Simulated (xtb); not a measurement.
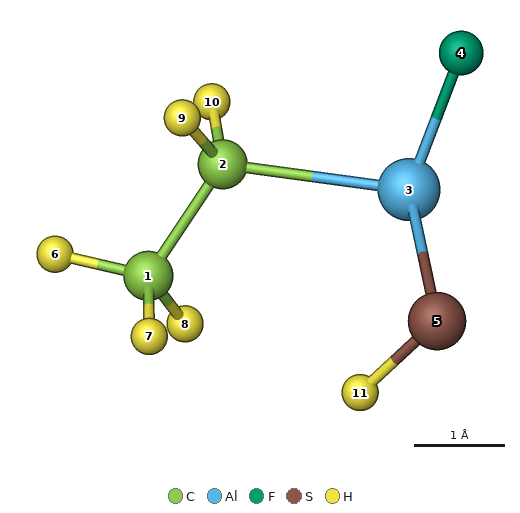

Figure 1. The structure (ball-and-stick view, seen at a tilt; atoms are numbered from 1 in the order of the input). Sticks mark near contacts.

Single-point calculation of C2H6AlFS

C2H6AlFS, SMILES C[CH2][Al]([F])[SH], computed with GFN2-xTB, ALPB solvent nitromethane (xtb 6.7.1).

The geometry was optimised with GFN2-xTB/ALPB(nitromethane) of charge -1.

Output:
```
* xtb version 6.7.1
   ID    Z sym.   atoms
    1    6 C      1, 2
    2   13 Al     3
    3    9 F      4
    4   16 S      5
    5    1 H      6-11

           -------------------------------------------------
          |                Calculation Setup                |
           -------------------------------------------------

          program call               : xtb geom.xyz --gfn 2 --alpb nitromethane
          coordinate file            : geom.xyz
          omp threads                :                     1

           -------------------------------------------------
          |                 G F N 2 - x T B                 |
           -------------------------------------------------

      * Hamiltonian:
        H0-scaling (s, p, d)           1.850000    2.230000    2.230000
        zeta-weighting                 0.500000
      * Dispersion:
        s8                             2.700000
        a1                             0.520000
        a2                             5.000000
        s9                             5.000000
      * Repulsion:
        kExp                           1.500000    1.000000
        rExp                           1.000000
      * Coulomb:
        alpha                          2.000000
        third order                    shell-resolved
        anisotropic                    true
        a3                             3.000000
        a5                             4.000000
        cn-shift                       1.200000
        cn-exp                         4.000000
        max-rad                        5.000000

      * Solvation model:               ALPB
        Solvent                        nitromethane
        Parameter file                 internal GFN2-xTB/ALPB
        Dielectric constant                3.6562E+01
        Reference state                gsolv [1 M gas/solution]
        Free energy shift                  2.4163E-03 Eh       1.5162E+00 kcal/mol
        Temperature                        2.9815E+02 K
        Density                            1.1400E+00 kg/L
        Solvent mass                       6.1040E+01 g/mol
        Interaction kernel             P16
        Born radius scaling (c1)           1.7003E+00
        Born radii integrator          GBOBC
        Born offset                        0.0000E+00 a0       0.0000E+00 AA
        H-bond correction              true
        Ion screening                  false
        Surface tension                    1.0000E-05 Eh       1.5569E+01 dyn/cm
        Grid points                               230 per atom

          ...................................................
          :                      SETUP                      :
          :.................................................:
          :  # basis functions                  38          :
          :  # atomic orbitals                  36          :
          :  # shells                           18          :
          :  # electrons                        30          :
          :  max. iterations                   250          :
          :  Hamiltonian                  GFN2-xTB          :
          :  restarted?                      false          :
          :  GBSA solvation                   true          :
          :  PC potential                    false          :
          :  electronic temp.          300.0000000     K    :
          :  accuracy                    1.0000000          :
          :  -> integral cutoff          0.2500000E+02      :
          :  -> integral neglect         0.1000000E-07      :
          :  -> SCF convergence          0.1000000E-05 Eh   :
          :  -> wf. convergence          0.1000000E-03 e    :
          :  Broyden damping             0.4000000          :
          :  net charge                          0          :
          :  unpaired electrons                  0          :
          ...................................................

 iter      E             dE          RMSdq      gap      omega  full diag
   1    -16.4663233 -0.164663E+02  0.108E+01    2.77       0.0  T
   2    -16.5490264 -0.827031E-01  0.442E+00    0.96       1.0  T
   3    -16.5594252 -0.103988E-01  0.356E+00    1.65       1.0  T
   4    -16.5531144  0.631079E-02  0.227E+00    1.17       1.0  T
   5    -16.5763516 -0.232372E-01  0.609E-01    1.25       1.0  T
   6    -16.5768558 -0.504196E-03  0.580E-01    1.42       1.0  T
   7    -16.5772106 -0.354787E-03  0.266E-01    1.37       1.0  T
   8    -16.5772403 -0.297398E-04  0.111E-01    1.34       1.0  T
   9    -16.5772422 -0.185098E-05  0.498E-02    1.35       1.0  T
  10    -16.5772446 -0.237283E-05  0.118E-02    1.34       2.6  T
  11    -16.5772452 -0.597191E-06  0.313E-03    1.34       9.6  T
  12    -16.5772452 -0.183992E-07  0.196E-03    1.34      15.3  T
  13    -16.5772452 -0.342674E-08  0.523E-04    1.34      57.7  T
  14    -16.5772452 -0.145036E-09  0.314E-04    1.34      96.1  T

   *** convergence criteria satisfied after 14 iterations ***

         #    Occupation            Energy/Eh            Energy/eV
      -------------------------------------------------------------
         1        2.0000           -0.7900446             -21.4982
       ...           ...                  ...                  ...
         9        2.0000           -0.4959424             -13.4953
        10        2.0000           -0.4862363             -13.2312
        11        2.0000           -0.4715881             -12.8326
        12        2.0000           -0.4488230             -12.2131
        13        2.0000           -0.4431926             -12.0599
        14        2.0000           -0.3954309             -10.7602
        15        2.0000           -0.3849030             -10.4737 (HOMO)
        16                         -0.3356533              -9.1336 (LUMO)
        17                         -0.2098533              -5.7104
        18                         -0.2007111              -5.4616
        19                         -0.1556511              -4.2355
        20                         -0.0899859              -2.4486
       ...                                ...                  ...
        36                          0.7861814              21.3931
      -------------------------------------------------------------
                  HL-Gap            0.0492497 Eh            1.3402 eV
             Fermi-level           -0.3602781 Eh           -9.8037 eV

 SCC (total)                   0 d,  0 h,  0 min,  0.006 sec
 SCC setup                      ...        0 min,  0.000 sec (  3.358%)
 Dispersion                     ...        0 min,  0.000 sec (  0.577%)
 classical contributions        ...        0 min,  0.000 sec (  0.165%)
 integral evaluation            ...        0 min,  0.001 sec ( 16.949%)
 iterations                     ...        0 min,  0.003 sec ( 50.080%)
 molecular gradient             ...        0 min,  0.002 sec ( 27.953%)
 printout                       ...        0 min,  0.000 sec (  0.822%)

         :::::::::::::::::::::::::::::::::::::::::::::::::::::
         ::                     SUMMARY                     ::
         :::::::::::::::::::::::::::::::::::::::::::::::::::::
         :: total energy             -16.459252882674 Eh    ::
         :: total w/o Gsasa/hb       -16.453464179497 Eh    ::
         :: gradient norm              0.077921414593 Eh/a0 ::
         :: HOMO-LUMO gap              1.340153383546 eV    ::
         ::.................................................::
         :: SCC energy               -16.577233596914 Eh    ::
         :: -> isotropic ES            0.049810942602 Eh    ::
         :: -> anisotropic ES          0.001098551544 Eh    ::
         :: -> anisotropic XC          0.009176122241 Eh    ::
         :: -> dispersion             -0.005821260052 Eh    ::
         :: -> Gsolv                  -0.010471617282 Eh    ::
         ::    -> Gelec               -0.004682914104 Eh    ::
         ::    -> Gsasa               -0.007948596348 Eh    ::
         ::    -> Ghb                 -0.000256377949 Eh    ::
         ::    -> Gshift               0.002416271120 Eh    ::
         :: repulsion energy           0.117980714239 Eh    ::
         :: add. restraining           0.000000000000 Eh    ::
         :: total charge               0.000000000000 e     ::
         :::::::::::::::::::::::::::::::::::::::::::::::::::::

           -------------------------------------------------
          |                Property Printout                |
           -------------------------------------------------

    * Orbital Energies and Occupations

         #    Occupation            Energy/Eh            Energy/eV
      -------------------------------------------------------------
         1        2.0000           -0.7900446             -21.4982
       ...           ...                  ...                  ...
         3        2.0000           -0.6205509             -16.8860
         4        2.0000           -0.5730298             -15.5929
         5        2.0000           -0.5165584             -14.0563
         6        2.0000           -0.5108430             -13.9007
         7        2.0000           -0.4988736             -13.5750
         8        2.0000           -0.4973617             -13.5339
         9        2.0000           -0.4959424             -13.4953
        10        2.0000           -0.4862363             -13.2312
        11        2.0000           -0.4715881             -12.8326
        12        2.0000           -0.4488230             -12.2131
        13        2.0000           -0.4431926             -12.0599
        14        2.0000           -0.3954309             -10.7602
        15        2.0000           -0.3849030             -10.4737 (HOMO)
        16                         -0.3356533              -9.1336 (LUMO)
        17                         -0.2098533              -5.7104
        18                         -0.2007111              -5.4616
        19                         -0.1556511              -4.2355
        20                         -0.0899859              -2.4486
        21                         -0.0701697              -1.9094
        22                         -0.0508522              -1.3838
        23                         -0.0332674              -0.9053
        24                         -0.0031468              -0.0856
        25                          0.0587108               1.5976
        26                          0.0649351               1.7670
       ...                                ...                  ...
        36                          0.7861814              21.3931
      -------------------------------------------------------------
                  HL-Gap            0.0492497 Eh            1.3402 eV
             Fermi-level           -0.3602781 Eh           -9.8037 eV

     #   Z          covCN         q      C6AA      α(0)
     1   6 C        3.752    -0.107    22.600     6.779
     2   6 C        3.629    -0.131    23.490     6.980
     3  13 Al       2.288     0.486   108.563    22.534
     4   9 F        0.671    -0.325    12.625     4.194
     5  16 S        1.727    -0.405   158.931    21.220
     6   1 H        0.924     0.061     2.192     2.315
     7   1 H        0.924     0.050     2.321     2.383
     8   1 H        0.924     0.052     2.298     2.371
     9   1 H        0.923     0.069     2.099     2.266
    10   1 H        0.923     0.066     2.132     2.284
    11   1 H        0.923     0.185     1.176     1.696

 Mol. C6AA /au·bohr⁶  :       1938.201426
 Mol. C8AA /au·bohr⁸  :      79289.544124
 Mol. α(0) /au        :         75.022680

Wiberg/Mayer (AO) data.
largest (>0.10) Wiberg bond orders for each atom

 ---------------------------------------------------------------------------
     #   Z sym  total        # sym  WBO       # sym  WBO       # sym  WBO
 ---------------------------------------------------------------------------
     1   6 C    3.995 --     2 C    1.015     7 H    0.979     8 H    0.975
                             6 H    0.968
     2   6 C    3.979 --     1 C    1.015     9 H    0.942    10 H    0.927
                             3 Al   0.910     5 S    0.159
     3  13 Al   3.245 --     4 F    1.148     5 S    0.960     2 C    0.910
     4   9 F    1.204 --     3 Al   1.148
     5  16 S    2.076 --     3 Al   0.960    11 H    0.918     2 C    0.159
     6   1 H    0.996 --     1 C    0.968
     7   1 H    0.998 --     1 C    0.979
     8   1 H    0.997 --     1 C    0.975
     9   1 H    0.995 --     2 C    0.942
    10   1 H    0.996 --     2 C    0.927
    11   1 H    0.966 --     5 S    0.918
 ---------------------------------------------------------------------------

Topologies differ in total number of bonds
Writing topology from bond orders to xtbtopo.mol

molecular dipole:
                 x           y           z       tot (Debye)
 q only:       -1.127       0.079       1.643
   full:       -1.418       0.335       1.743       5.774
molecular quadrupole (traceless):
                xx          xy          yy          xz          yz          zz
 q only:        5.268      -1.365       1.601       6.619      -1.087      -6.869
  q+dip:        6.071      -2.322       0.616       8.801      -2.392      -6.687
   full:        6.566      -3.344       1.177       8.391      -2.606      -7.743

           -------------------------------------------------
          | TOTAL ENERGY              -16.459252882674 Eh   |
          | GRADIENT NORM               0.077921414593 Eh/α |
          | HOMO-LUMO GAP               1.340153383546 eV   |
           -------------------------------------------------

------------------------------------------------------------------------
------------------------------------------------------------------------
 total:
 *  cpu-time:     0 d,  0 h,  0 min,  0.011 sec
 * ratio c/w:     1.000 speedup
 SCF:
 *  cpu-time:     0 d,  0 h,  0 min,  0.006 sec
 * ratio c/w:     1.000 speedup
```

Standard error:
```
normal termination of xtb
```

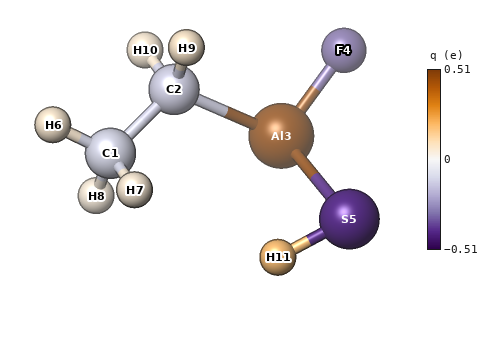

Figure 2. Mulliken charges, as the colour of each atom (ball-and-stick view, seen at a tilt; atoms are numbered from 1 in the order of the input). By element: C −0.13 to −0.11, Al +0.49, F −0.32, S −0.41 and H +0.05 to +0.19 e.

This output came from the following input.

Input file (geom.xyz):
```
11
C2H6AlFS
C     -0.43244    -0.29298     1.33514
C      0.33571     0.67678     0.43437
Al    -0.24028     0.72410    -1.59710
F      0.94853     1.72967    -2.34277
S      0.21915    -1.48812    -2.45962
H     -0.18921    -0.15568     2.39409
H     -0.19929    -1.32579     1.07081
H     -1.50812    -0.15473     1.21569
H      1.41594     0.51368     0.59170
H      0.15195     1.70122     0.80092
H     -0.50196    -1.92817    -1.44320
```

Launch command:
```bash
xtb geom.xyz --gfn 2 --alpb nitromethane > xtb.out
```

Summary:

```tsv
quantity	value
outcome	converged
electrons treated	30
total energy	−16.459253 hartree
dispersion energy	−0.005821 hartree
solvation energy	−0.010472 hartree
basis functions	38
HOMO	−10.47 eV
LUMO	−9.13 eV
dipole moment	5.77 D
hardware	1 thread of Intel Xeon (Granite Rapids), 192 GiB of memory available, shared host
peak memory	0.073 GiB
```
